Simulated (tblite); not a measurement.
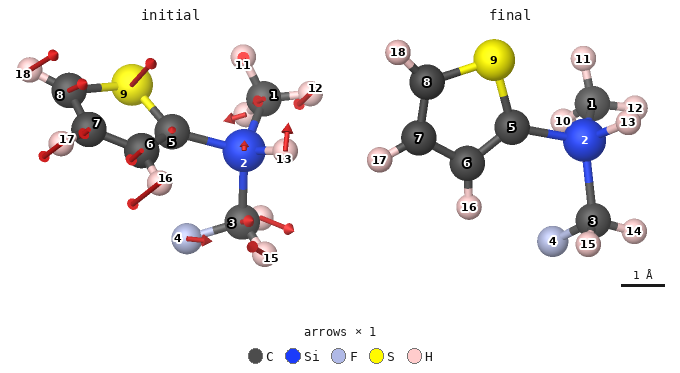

The structure of C6H9FSSi before (left) and after (right) a relaxation, at one scale. The red arrows give the displacements, at their true length.

A ball-and-stick model, seen from a free direction.

These are results of tblite 0.8.0, GFN2-xTB geometry optimisation, gas phase, not measurements. 

### Describe what moved and what it gained.

The energy falls by 1.010 eV in 260 geometry steps. The atom that moves furthest after the best rigid fit is H16 (1.98 Å). Largest moves by element: H 1.98 Å, S 1.71 Å, C 0.93 Å, F 0.65 Å, Si 0.25 Å. Some distances before and after: C8–S9 1.870 → 1.717 Å, C5–S9 1.658 → 1.739 Å, C6–C7 1.352 → 1.410 Å, Si2–C5 1.826 → 1.874 Å. Among the angles between lasting bonds that change: S9–C8–H18 131.5° → 119.4°, C7–C8–S9 100.0° → 112.0°, H10–C1–H12 113.9° → 107.7°. Groups turn about Si2–C5 by about 80°, Si2–C3 by about 50°, C1–Si2 by about 25°.

A run of the GFN2-xTB geometry optimisation behind this (18 atoms in its input) took 3.9 s of wall time on one thread of Arm Neoverse N1, with a peak memory of 0.18 GiB. The host was shared with other jobs.
